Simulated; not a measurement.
# YCl₃ bilayer: electron bands in an electric field

YCl₃ bilayer, with a = 6.874 Å in the plane. Computed with r²SCAN (a plane-wave cutoff of 500 eV and 6 × 6 × 1 k-points). The field stands at right angles to the layer. Each panel has its zero at its own valence-band top.

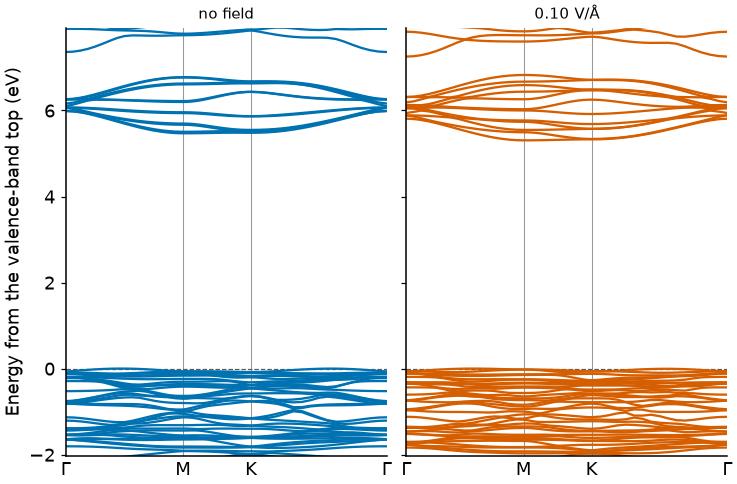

| field | gap on the path (eV) | smallest vertical gap (eV) | valence top | conduction bottom |
| --- | --- | --- | --- | --- |
| no field | 5.47 | 5.53 | between M and Γ (about 50 % of the way from M) | M |
| 0.10 V/Å | 5.31 | 5.33 | between M and Γ (about 44 % of the way from M) | M |

The gap on this path is largest with no field, 5.47 eV, and smallest with 0.10 V/Å, 5.31 eV.

Run times and hardware (r2SCAN-D4, YCl3, 16 atoms, k-mesh 6×6×1, cutoff 500 eV), all on 4 threads of Arm Neoverse N1, shared host:

| run | wall time |
| --- | --- |
| SCF, bands and DOS | 5.1 min |
| SCF and bands (altered settings) | 6.6 min |
